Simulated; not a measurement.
# bond stretched by 2.5 Å, between Al atomic chains under bias, part 2 of 2

Is the junction ohmic, and where does the voltage drop?

DFT PBE, plane waves, PAW; current against voltage, self-consistent under bias.

So far: Set-up; The sweep under bias, box 6 × 6 × 96 Å.

**2. The sweep under bias, box 6 × 6 × 96 Å (continued)**

The electron density less that at 0 V, planar mean (0.3 V) oscillates, so the rows of the table below give means over windows of 2.4 Å about each position, cut where the curve ends. Its first 14 maxima inside the range that stand out by 2 % of the span (Å: e/Å³): -1.1: 5.8e-5, 1.1: 3.0e-5, 3.4: 6.4e-6, 5.9: 3.9e-6, 25.8: 9.7e-6, 28.1: 1.4e-5, 30.3: 1.5e-5, 32.9: 2.3e-5, 35.1: 4.4e-5, 37.7: 1.5e-4, 39.9: 2.2e-4, 43.4: 6.4e-6, 45.7: 2.5e-5, 48.3: 3.4e-5. Its first 14 minima: 0.2: 4.7e-6, 2.4: -6.4e-6, 4.6: -7.1e-6, 22.3: -5.2e-6, 27.1: -7.1e-6, 29.3: -1.6e-5, 31.6: -2.5e-5, 33.8: -3.4e-5, 36.4: -2.3e-5, 38.6: -1.3e-5, 42.2: -2.2e-4, 44.4: -1.4e-4, 47.0: -4.2e-5, 49.2: -2.3e-5.

Table of electron density less that at 0 V, planar mean by z; means over each step:

```tsv
z (Å)	0.3 V (e/Å³)	0.6 V (e/Å³)	1 V (e/Å³)	1.5 V (e/Å³)
-5.69	-2.7e-7	-1.3e-7	1.5e-7	8.9e-7
-3.29	9.9e-6	2.0e-5	3.4e-5	5.2e-5
-0.89	3.5e-5	7.1e-5	1.2e-4	1.8e-4
1.51	1.3e-5	2.5e-5	4.0e-5	5.9e-5
3.91	-4.8e-7	-7.8e-7	-1.1e-6	-1.5e-6
6.31	2.2e-7	3.9e-7	6.1e-7	8.4e-7
8.71	3.3e-7	6.9e-7	1.1e-6	1.8e-6
11.11	2.5e-8	7.8e-9	1.3e-7	2.6e-7
13.51	2.0e-7	4.2e-7	6.6e-7	1.2e-6
15.91	-1.5e-7	-3.0e-7	-4.3e-7	-4.7e-7
18.31	7.0e-7	1.4e-6	2.7e-6	5.1e-6
20.71	-7.3e-7	-1.3e-6	-2.4e-6	-4.0e-6
23.11	-7.9e-7	-1.7e-6	-3.6e-6	-8.6e-6
25.51	2.3e-6	4.7e-6	9.9e-6	2.1e-5
27.91	1.3e-6	2.9e-6	6.7e-6	1.7e-5
30.31	-2.6e-6	-5.1e-6	-9.4e-6	-1.8e-5
32.71	-4.0e-6	-8.3e-6	-1.6e-5	-3.0e-5
35.11	5.1e-6	1.1e-5	2.4e-5	5.3e-5
37.51	6.1e-5	1.3e-4	2.4e-4	4.4e-4
39.91	1.2e-4	2.3e-4	3.4e-4	3.5e-4
42.31	-1.2e-4	-2.4e-4	-3.9e-4	-5.5e-4
44.71	-5.8e-5	-1.1e-4	-1.9e-4	-2.8e-4
47.11	-3.7e-6	-7.0e-6	-1.3e-5	-1.8e-5
49.51	3.1e-6	6.1e-6	1.1e-5	1.6e-5
51.91	1.6e-6	3.0e-6	5.6e-6	1.1e-5
54.31	-1.5e-6	-2.8e-6	-4.3e-6	-4.3e-6
56.71	-3.1e-6	-6.0e-6	-1.0e-5	-1.6e-5
59.11	1.1e-6	2.2e-6	3.9e-6	5.9e-6
61.51	1.2e-6	2.9e-6	5.4e-6	1.1e-5
63.91	2.5e-7	1.6e-7	-5.9e-7	-3.6e-6
66.31	-2.3e-6	-5.1e-6	-6.6e-6	-7.7e-6
68.71	1.6e-6	4.1e-6	4.9e-6	6.4e-6
71.11	-1.1e-6	-2.5e-6	-3.1e-6	-4.2e-6
73.51	-1.1e-7	-7.7e-7	-6.2e-7	-1.2e-6
75.91	-6.0e-7	1.3e-7	2.5e-7	1.8e-6
78.31	4.7e-7	-2.5e-7	-8.2e-7	-1.7e-6
80.71	-5.6e-6	-1.1e-5	-2.8e-5	-5.0e-5
83.11	-4.3e-5	-8.7e-5	-1.4e-4	-2.0e-4
85.51	-8.0e-6	-1.5e-5	-2.6e-5	-3.8e-5
87.91	-1.4e-7	-2.0e-7	-4.6e-7	-5.0e-7
```

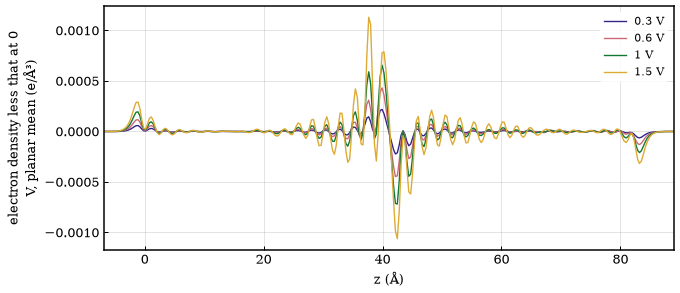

Electron density less that at 0 V, planar mean, plotted against z.

By hand: at 1.5 V the window reaches from -0.75 to 0.75 eV, and the mean transmission a spin over it is 0.00172. With sharp Fermi edges I = G0 × V × T̄ = 77.48 μS × 1.5 V × 0.00172 = 0.200 μA, against 0.199 μA from the program at 300 K.

The zero-bias conductance is 0.00899 G₀; current over voltage goes 0.00423 at +0.3 V, 0.00215 at +0.6 V, 0.00167 at +1 V and 0.00171 at +1.5 V in the same unit. The leads' misfit reaches 36 meV.

**3. Current against voltage, box 50.8 Å**

This step: DFT PBE, plane waves, PAW; current against voltage, self-consistent under bias; changed: crystal.lattice = [[3.175062, 0.0, 0.0], [0.0, 3.175062, 0.0], [0.0, 0.0, 50.81686731]], scf.max_iter = 60.

The input of the bias sweep is made doubtful on purpose.

The cell differs from the one that the last finished run ended in (a 6.000 → 3.175 Å, b 6.000 → 3.175 Å, c 96.030 → 50.817 Å).

input.yaml reads:

```yaml
crystal:
  lattice:
    - [3.175062, 0.0, 0.0]
    - [0.0, 3.175062, 0.0]
    - [0.0, 0.0, 50.81686731]
  atoms:
    - { symbol: Al, position: [0.5, 0.5, 0.0] }
    - { symbol: Al, position: [0.5, 0.5, 0.025096324] }
    - { symbol: Al, position: [0.5, 0.5, 0.050192648] }
    - { symbol: Al, position: [0.5, 0.5, 0.075288972] }
    - { symbol: Al, position: [0.5, 0.5, 0.100385296] }
    - { symbol: Al, position: [0.5, 0.5, 0.12548162] }
    - { symbol: Al, position: [0.5, 0.5, 0.150577944] }
    - { symbol: Al, position: [0.5, 0.5, 0.175674268] }
    - { symbol: Al, position: [0.5, 0.5, 0.200770593] }
    - { symbol: Al, position: [0.5, 0.5, 0.225866917] }
    - { symbol: Al, position: [0.5, 0.5, 0.250963241] }
    - { symbol: Al, position: [0.5, 0.5, 0.276059565] }
    - { symbol: Al, position: [0.5, 0.5, 0.301155889] }
    - { symbol: Al, position: [0.5, 0.5, 0.326252213] }
    - { symbol: Al, position: [0.5, 0.5, 0.351348537] }
    - { symbol: Al, position: [0.5, 0.5, 0.376444861] }
    - { symbol: Al, position: [0.5, 0.5, 0.401541185] }
    - { symbol: Al, position: [0.5, 0.5, 0.45267104] }
    - { symbol: Al, position: [0.5, 0.5, 0.477767364] }
    - { symbol: Al, position: [0.5, 0.5, 0.502863688] }
    - { symbol: Al, position: [0.5, 0.5, 0.527960012] }
    - { symbol: Al, position: [0.5, 0.5, 0.553056337] }
    - { symbol: Al, position: [0.5, 0.5, 0.578152661] }
    - { symbol: Al, position: [0.5, 0.5, 0.603248985] }
    - { symbol: Al, position: [0.5, 0.5, 0.628345309] }
    - { symbol: Al, position: [0.5, 0.5, 0.653441633] }
    - { symbol: Al, position: [0.5, 0.5, 0.678537957] }
    - { symbol: Al, position: [0.5, 0.5, 0.703634281] }
    - { symbol: Al, position: [0.5, 0.5, 0.728730605] }
    - { symbol: Al, position: [0.5, 0.5, 0.753826929] }
    - { symbol: Al, position: [0.5, 0.5, 0.778923253] }
    - { symbol: Al, position: [0.5, 0.5, 0.804019577] }
    - { symbol: Al, position: [0.5, 0.5, 0.829115901] }
    - { symbol: Al, position: [0.5, 0.5, 0.854212225] }
kpoints:
  mp_grid: { grid: [1, 1, 1] }
scf:
  occupations: { method: fermi_dirac, width: 0.1 }
  max_iter: 60
hamiltonian:
  xc: pbe
output:
  current_voltage:
    leads: [[10, 11], [22, 23]]
    bias: [0.3, 0.6, 1.0, 1.5]
    electrode_ends: [16, 17]
    kmesh: [1, 1]
  write_potential: true
  write_density: true
  volumetric_format: npy
basis:
  ecutwfc: "340 eV"
```

Command:

```console
$ dft run input.yaml --threads 4 --pin off --max-ram 16384MiB --backend cpu --events-out ev --progress --plain --runs-dir out
```

Numbers of over 12 decimals in the logs are rounded to 6 here.

What it wrote:

```text
Error: inconsistent input (output.current_voltage, crystal): the cell leaves 7.408 Å of vacuum along the normal of its first two vectors, and 10 Å are needed to part the ends of the two leads (14 Å serve well). It is the widest gap over the second lead that is listed
```

Wall time 0.04 s (4 threads of Intel Xeon Platinum 8375C at 2.90GHz (Ice Lake), shared host); peak memory 0.082 GiB.

The program refused the input before any cycle.

The program's message: “Error: inconsistent input (output.current_voltage, crystal): the cell leaves 7.408 Å of vacuum along the normal of its first two vectors, and 10 Å are needed to part the ends of the two leads (14 Å se …”

The change that led to it: crystal.lattice.

**4. Summary of results**

| Item | Value |
| --- | --- |
| conductance at zero bias | 0.00899 G₀ |
| current at +0.3 V | 0.0983 μA |
| current at +0.6 V | 0.1000 μA |
| current at +1 V | 0.129 μA |
| current at +1.5 V | 0.199 μA |

The junction conducts 0.00899 G₀ at zero bias and carries 0.199 μA at 1.50 V. At 1.50 V the current is 0.19 times what the zero-bias conductance would give; over all biases of the sweep that ratio lies between 0.19 and 0.47. Of the 1.50 V, 1.51 V drops at the junction. By +0.6 V a band edge of a lead has entered the bias window, and at +1.5 V 73 % of the window has no channel on one side; narrow lead bands can shape the curve there. A wire screens slowly, so the current depends on the leads' length and the box width; neither was converged here. Transport is coherent and elastic here: the atoms are frozen, so scattering by vibrations plays no part. A cutoff under the files' recommended one was taken to save time; its effect on T(E) was not tested here.

[Logs are printed without paths, hosts, clocks, repeated set-up lines and the standing remarks that a program may print on its own settings, such as how far it seeks lower states.]

[Hosts, paths, dates, database ids (printed as entryN), source tags and the programs' standing remarks are cut or masked in the printed files.]
